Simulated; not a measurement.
# Calculations on C2H6BFSi

**1. Relaxation**

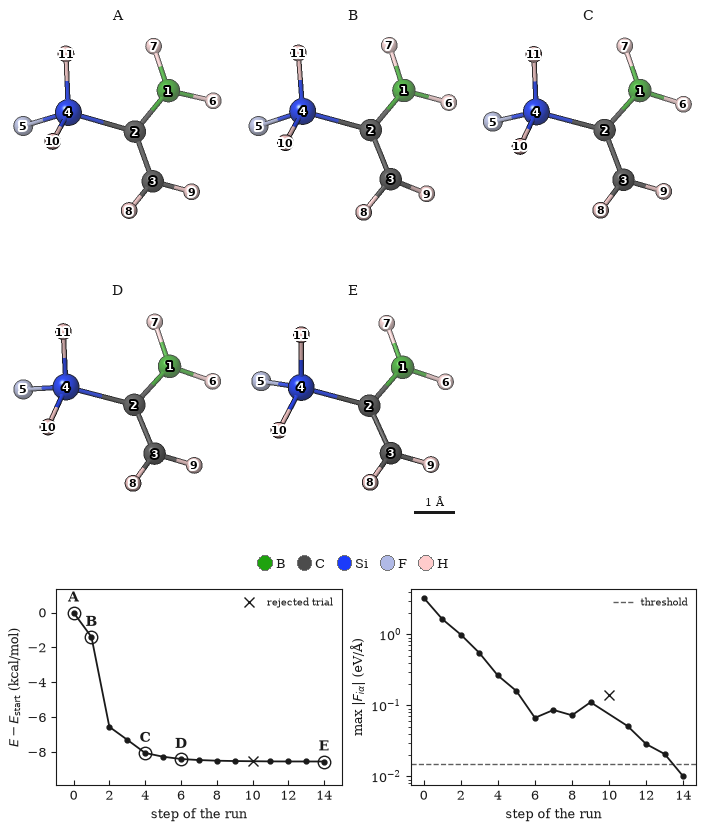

Frames of a relaxation of C₂H₆BFSi, marked on the history of the run. The picture is a ball-and-stick view, seen at a tilt.

The run was meant to prepare an end point of a later path (torsion) calculation, from a guessed geometry; whether the relaxed structure still is that end point isn't judged here.

Level of theory: RKS r2SCANh/cc-pVDZ. (no spin polarisation; force threshold 0.015 eV/Å; at most 40 steps)

Describe the path.

Answer. The atom that moves furthest after the best rigid fit is H10 (0.51 Å). Largest moves by element: H 0.51 Å, F 0.51 Å, C 0.21 Å, B 0.18 Å, Si 0.07 Å. Some distances before and after: Si4–F5 1.754 → 1.651 Å, Si4–H10 1.414 → 1.494 Å, C3–H9 1.051 → 1.097 Å, B1–C2 1.509 → 1.551 Å. Bond angles that change, for instance: H6–B1–H7 114.2° → 119.4°, C2–B1–H6 122.5° → 119.0°, C2–C3–H8 120.3° → 123.0°. Among other motions, groups turn about C2–Si4 by about 30°. After 13 accepted moves (14 points after the start) the energy has fallen by 8.53 kcal/mol. Largest force component: 3.3 eV/Å at the start, 0.01 eV/Å at the end. The line search rejected the trial step at point 10 of the run, counted from 0. From step 0 to 1: C3 moves most (0.18 Å), energy −1.40 kcal/mol. From step 1 to 4: H9 moves most (0.13 Å), energy −6.65 kcal/mol. From step 4 to 6: H10 moves most (0.20 Å), energy −0.35 kcal/mol. From step 6 to 14: F5 moves most (0.22 Å), energy −0.14 kcal/mol.

```json
{"step": "0", "E − E(0), kcal/mol": "0.00", "largest force component, eV/Å": "3.2982", "note": ""}
{"step": "1", "E − E(0), kcal/mol": "-1.40", "largest force component, eV/Å": "1.6509", "note": ""}
{"step": "2", "E − E(0), kcal/mol": "-6.55", "largest force component, eV/Å": "0.9981", "note": ""}
{"step": "3", "E − E(0), kcal/mol": "-7.29", "largest force component, eV/Å": "0.5511", "note": ""}
{"step": "4", "E − E(0), kcal/mol": "-8.04", "largest force component, eV/Å": "0.2645", "note": ""}
{"step": "5", "E − E(0), kcal/mol": "-8.26", "largest force component, eV/Å": "0.1600", "note": ""}
{"step": "6", "E − E(0), kcal/mol": "-8.39", "largest force component, eV/Å": "0.0669", "note": ""}
{"step": "7", "E − E(0), kcal/mol": "-8.45", "largest force component, eV/Å": "0.0864", "note": ""}
{"step": "8", "E − E(0), kcal/mol": "-8.49", "largest force component, eV/Å": "0.0727", "note": ""}
{"step": "9", "E − E(0), kcal/mol": "-8.51", "largest force component, eV/Å": "0.1110", "note": ""}
{"step": "10", "E − E(0), kcal/mol": "-8.49", "largest force component, eV/Å": "0.1396", "note": "rejected"}
{"step": "11", "E − E(0), kcal/mol": "-8.53", "largest force component, eV/Å": "0.0512", "note": ""}
{"step": "12", "E − E(0), kcal/mol": "-8.53", "largest force component, eV/Å": "0.0286", "note": ""}
{"step": "13", "E − E(0), kcal/mol": "-8.53", "largest force component, eV/Å": "0.0207", "note": ""}
{"step": "14", "E − E(0), kcal/mol": "-8.53", "largest force component, eV/Å": "0.0100", "note": ""}
```

**2. Relaxation**

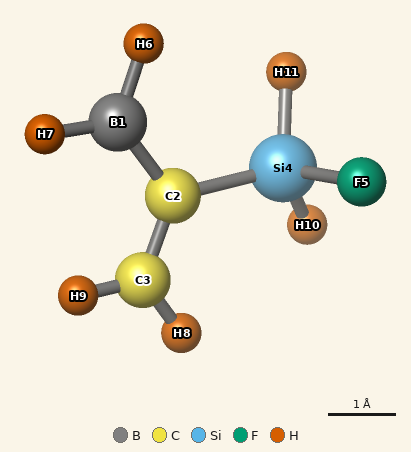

C2H6BFSi, before the relaxation. A ball-and-stick model, seen at a tilt.

The run was meant to prepare an end point of a later path (torsion) calculation, from a guessed geometry; whether the relaxed structure still is that end point isn't judged here.

The calculation used RKS r2SCANh/cc-pVDZ.

The input:
```yaml
crystal:
  periodic: [false, false, false]
  atoms:
    - { symbol: B, position_ang: [-0.6994, 1.4702, -0.0551] }
    - { symbol: C, position_ang: [0.0327, 0.1699, -0.2773] }
    - { symbol: C, position_ang: [0.21103, -0.69116, 0.73011] }
    - { symbol: Si, position_ang: [0.69231, -0.22077, -1.95693] }
    - { symbol: F, position_ang: [2.32554, 0.41741, -2.00223] }
    - { symbol: H, position_ang: [-0.8764, 2.2967, -0.9594] }
    - { symbol: H, position_ang: [-1.1906, 1.7761, 0.9901] }
    - { symbol: H, position_ang: [0.69029, -1.67344, 0.54751] }
    - { symbol: H, position_ang: [-0.22194, -0.51057, 1.67044] }
    - { symbol: H, position_ang: [0.74214, -1.60639, -2.23217] }
    - { symbol: H, position_ang: [-0.07272, 0.51916, -2.99716] }
basis:
  gaussian: { orbitals: cc-pVDZ }
hamiltonian:
  xc: r2scanh
relax:
  f_tol: 0.015
  max_steps: 40
```

Run as
```bash
dft run input.yaml --threads 2 --pin off --max-ram 3072MiB --backend cpu --events-out ev --progress --plain --runs-dir out
```

### Where does the relaxation end?

Over 16 geometry steps the energy falls by 0.373 eV. Largest force component: 2.6 eV/Å at the start, 0.0036 eV/Å at the end. The atom that moves furthest after the best rigid fit is H10 (0.53 Å). By element the largest moves are H 0.53 Å, F 0.52 Å, C 0.21 Å, B 0.16 Å, Si 0.07 Å. Among the contacts that change: Si4–F5 1.754 → 1.651 Å, Si4–H10 1.414 → 1.494 Å, C3–H9 1.051 → 1.097 Å, B1–C2 1.509 → 1.551 Å. Among the angles between lasting bonds that change: H6–B1–H7 114.2° → 119.4°, C2–B1–H7 123.3° → 119.0°, C2–C3–H8 120.3° → 123.1°. Among other motions, groups turn about C2–Si4 by about 30°.

The structure at the end:

```xyz
11

B    -0.5894    1.5744    0.0090
C     0.0292    0.1876   -0.3080
C     0.0243   -0.7592    0.6606
Si    0.7512   -0.2039   -1.9871
F     2.0484    0.7819   -2.2515
H    -0.6785    2.4335   -0.8327
H    -0.9977    1.7919    1.1247
H     0.4338   -1.7666    0.5151
H    -0.4038   -0.5539    1.6491
H     1.2386   -1.6150   -2.0410
H    -0.2233    0.0763   -3.0804
```

The end point in the same view:

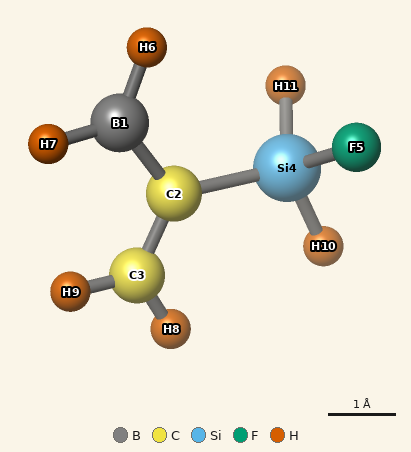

**3. Path**

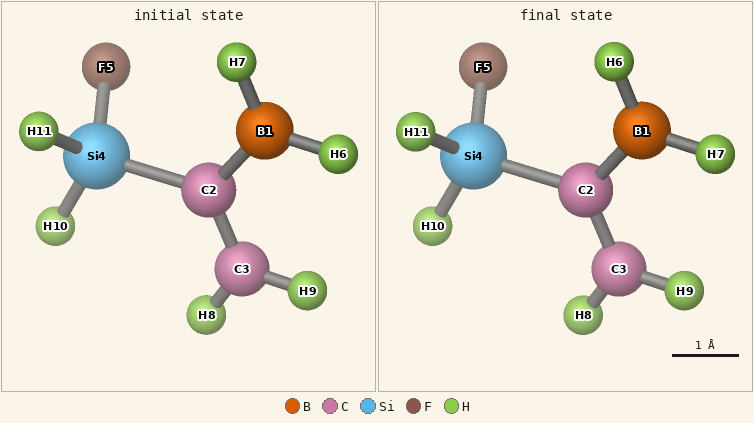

The two relaxed end points of a path for C$_{2}$H$_{6}$BFSi. A ball-and-stick model, seen at a tilt.

Theory: RKS r2SCANh/cc-pVDZ.

Settings: 5 movable images; climbing image; force threshold 0.05 eV/Å; iteration limit 60.

Start:
```xyz
11

B    -0.8636    1.4404   -0.1235
C     0.0192    0.1716   -0.2542
C     0.6830   -0.0391   -1.4161
Si    0.2022   -1.0432    1.1547
F    -1.2675   -1.7305    1.4603
H    -0.9907    2.1669   -1.0800
H    -1.4169    1.7200    0.9109
H     1.3345   -0.9059   -1.5844
H     0.5989    0.6666   -2.2515
H     1.1463   -2.1424    0.7910
H     0.6200   -0.3613    2.4134
```

End:
```xyz
11

B    -0.8655    1.4392   -0.1251
C     0.0201    0.1720   -0.2531
C     0.6856   -0.0372   -1.4141
Si    0.2019   -1.0441    1.1549
F    -1.2699   -1.7243    1.4639
H    -1.4255    1.7168    0.9063
H    -0.9879    2.1666   -1.0815
H     1.3381   -0.9030   -1.5825
H     0.6013    0.6691   -2.2487
H     1.1405   -2.1468    0.7878
H     0.6269   -0.3651    2.4126
```

What barrier does the band find between them, and by what path?

Answer. The barrier is about 0.152 eV in both directions, with image 3 at the top; the ends have the same energy. The motion is a rotation about the B1–C2 bond by about 180°. No bond forms or breaks between the ends. Bond angles that change up to the highest image, for instance: B1–C2–C3 118.6° → 129.2°, B1–C2–Si4 121.6° → 115.8°. The band converged in 17 iterations. The largest component of the band force went from 11 to 0.039 eV/Å. The climbing image converged on the top of the path. Its vibrational analysis gives one imaginary mode (167i cm⁻¹), as a transition state must have.

Energies of the converged images:

```json
{"image": "0", "path (Å)": "0.00", "E (eV)": "0.000"}
{"image": "1", "path (Å)": "0.76", "E (eV)": "0.037"}
{"image": "2", "path (Å)": "1.52", "E (eV)": "0.115"}
{"image": "3", "path (Å)": "2.28", "E (eV)": "0.152"}
{"image": "4", "path (Å)": "3.03", "E (eV)": "0.118"}
{"image": "5", "path (Å)": "3.78", "E (eV)": "0.031"}
{"image": "6", "path (Å)": "4.54", "E (eV)": "0.000"}
```

The geometry at the top of the path:

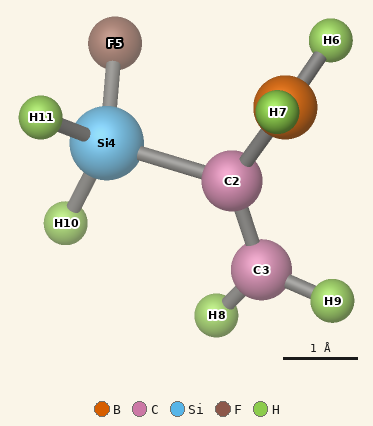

Cost: 2.8 min on 2 threads of Intel(R) Xeon(R) 6975P-C (Granite Rapids), on a shared host, peak memory 0.27 GiB.
